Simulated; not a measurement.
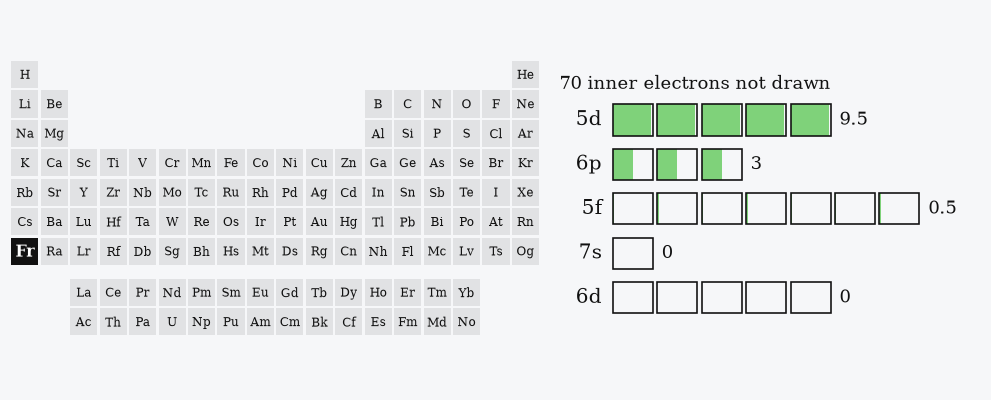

*Left, the place of francium in the periodic table; right, the outer shells as the input fills them: a box for each of the 2l + 1 orbitals, shaded by the share of the shell that is filled, with the electron count at the right.*

# Run report: Fr⁴⁺, atomic calculation

System: Fr⁴⁺ (Z = 87, 83 electrons) in the configuration [Xe] 4f14 5d9.5 5f0.5 6s2 6p3 (5d3/2: 4, 5d5/2: 5.5, 5f5/2: 0.5, 6p1/2: 2, 6p3/2: 1).
Method: Dirac Kohn-Sham, exchange-only B88, spin-unpolarised, spherical densities, finite nucleus (the in-house radial solver).

Input file:
```
Z 87
configuration [Xe] 4f14 5d9.5 6s2 6p3 5f0.5 7s0 6d0
relativity Dirac
functional b88,
spin unpolarised
j_filling energy
nucleus finite rms 5.6951 fm
c 137.035999084
```

Energies in input and log are in hartree, lengths in bohr (the nuclear radius in fm).

The program's output:
```
1s1/2   1   2.0000       -3717.27004476
2s1/2   1   2.0000        -680.68580663
2p1/2   1   2.0000        -655.67693399
2p3/2   1   4.0000        -548.75271138
3s1/2   1   2.0000        -169.02489524
3p1/2   1   2.0000        -157.57246449
3p3/2   1   4.0000        -133.31110961
3d3/2   1   4.0000        -114.62727776
3d5/2   1   6.0000        -109.57023082
4s1/2   1   2.0000         -42.03134673
4p1/2   1   2.0000         -36.94512605
4p3/2   1   4.0000         -30.80572563
4d3/2   1   4.0000         -22.55236762
4d5/2   1   6.0000         -21.40978228
4f5/2   1   6.0000         -10.61818281
4f7/2   1   8.0000         -10.33786258
5s1/2   1   2.0000          -9.61166205
5p1/2   1   2.0000          -7.73653223
5p3/2   1   4.0000          -6.41052326
5d3/2   1   4.0000          -3.68785105
5d5/2   1   5.5000          -3.50090163
6s1/2   1   2.0000          -2.39087990
6p1/2   1   2.0000          -1.87281106
6p3/2   1   1.0000          -1.65171383
5f5/2   1   0.5000          -0.97608046
5f7/2   1   0.0000          -0.96290975
7s1/2   1   0.0000          -0.95560213
6d3/2   1   0.0000          -1.01878353
6d5/2   1   0.0000          -0.99459140
Etot -24310.240127730587
Ekin 28948.023997049146
Encl -61916.712382977086
Eh 9086.413765416735
Exc -427.9655072193804
err 6.544407068173016e-09
it 15
```

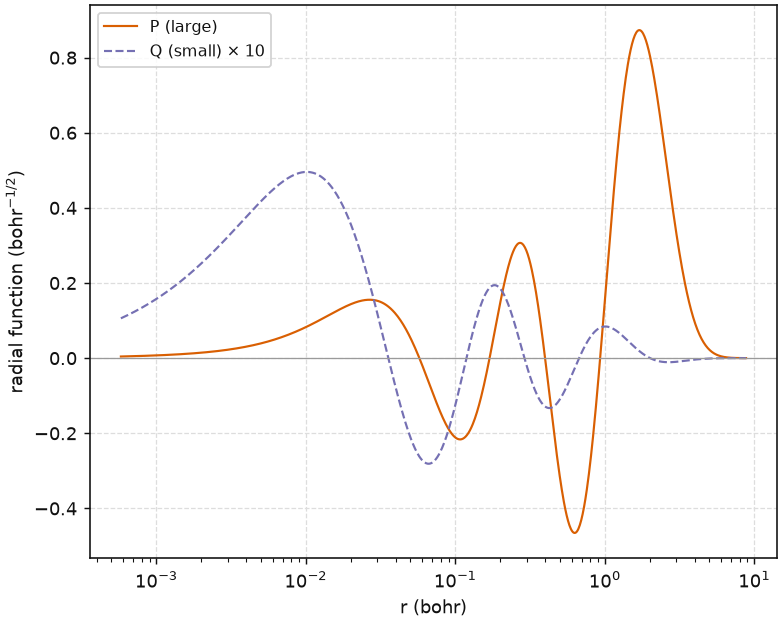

*The large and small radial components of the 6p1/2 spinor.*

The spinor has κ = 1: the large component has l = 1 and 4 radial nodes (r = 0.0574, 0.169, 0.398 and 0.930 bohr), the small one has l = 0. The small component carries 0.018 % of the norm; ⟨r⟩ = 1.87 bohr and the eigenvalue is −51.0 eV.

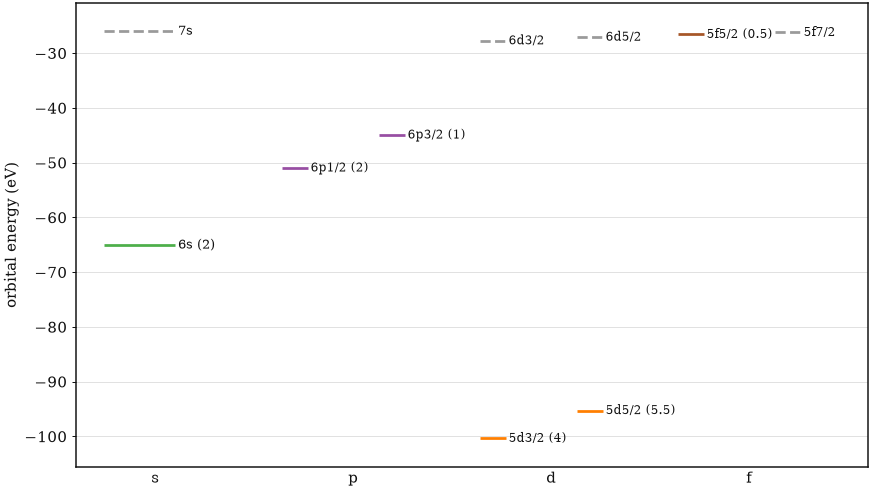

*The outer levels are drawn (occupations in brackets, the lower j at the left of each column, empty levels dashed).*

The highest occupied level is 5f5/2 at −26.6 eV. From the top down the occupied levels run 5f5/2 (−26.6 eV), 6p3/2 (−44.9 eV), 6p1/2 (−51.0 eV), 6s (−65.1 eV), 5d5/2 (−95.3 eV), 5d3/2 (−100.4 eV). The lowest empty level drawn is 6d3/2 at −27.7 eV, below the highest occupied one, so this filling isn't the aufbau one. Spin-orbit splittings: 5f 0.358 eV, 6d 0.658 eV, 6p 6.02 eV, 5d 5.09 eV. The order isn't aufbau: the empty 6d3/2 and 6d5/2 levels lie under the highest occupied one.

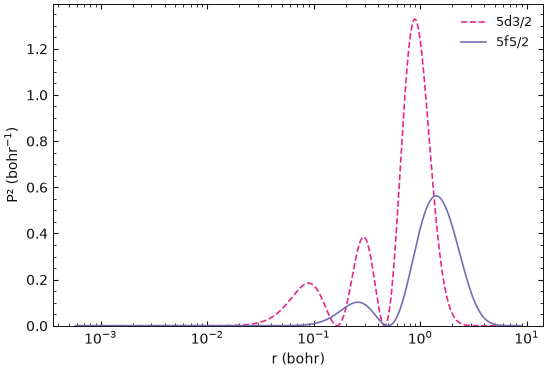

*The radial probability densities P² (large components) of 5d3/2 and 5f5/2.*

5d3/2: outer maximum at 0.890 bohr, ⟨r⟩ = 1.01 bohr, 2 nodes, eigenvalue −100.4 eV; 5f5/2: outer maximum at 1.41 bohr, ⟨r⟩ = 1.86 bohr, 1 node, eigenvalue −26.6 eV.

Key numbers:

```tsv
quantity	value
outcome	converged
total energy	−24310.2401 hartree
kinetic energy	28948.0240 hartree
electron–nucleus energy	−61916.7124 hartree
Hartree energy	9086.4138 hartree
exchange–correlation energy	−427.965507 hartree
radius at density 0.001 e/bohr³	3.58 bohr
SCF iterations	15
hardware	1 CPU thread, shared host
```

Timing: the run behind this needed 0.21 s (wall time) on one thread (processor not recorded).
